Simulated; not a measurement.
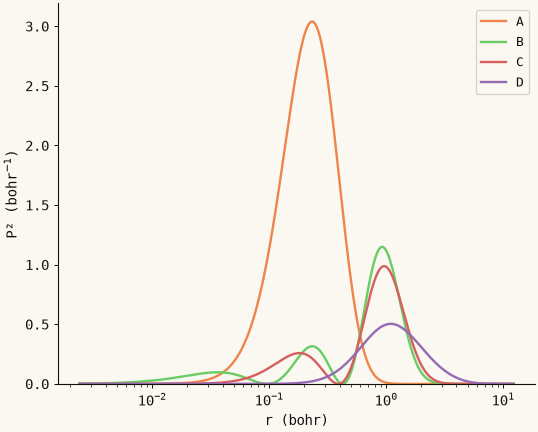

A free Sc atom; electrons: [Ar] 3d1 4s2 (open shells shared over both j by 2j + 1). Method: Dirac Kohn-Sham, LDA (Slater exchange, Perdew-Wang correlation), spin-unpolarised, spherical densities, finite nucleus; computed with the in-house radial solver.

The plot shows the radial probability densities P² (large components) of 2p3/2, 3d5/2, 3p1/2 and 3s.

Question: Which curve belongs to which orbital?

Answer: A is 2p3/2; B is 3s; C is 3p1/2; D is 3d5/2. 2p3/2: outer maximum at 0.233 bohr, ⟨r⟩ = 0.309 bohr, 0 nodes, eigenvalue −386.4 eV; 3s: outer maximum at 0.926 bohr, ⟨r⟩ = 1.08 bohr, 2 nodes, eigenvalue −54.7 eV; 3p1/2: outer maximum at 0.962 bohr, ⟨r⟩ = 1.17 bohr, 1 node, eigenvalue −33.9 eV; 3d5/2: outer maximum at 1.10 bohr, ⟨r⟩ = 1.86 bohr, 0 nodes, eigenvalue −3.41 eV.

The run behind this took 0.11 s (wall time) on one thread (processor not recorded).
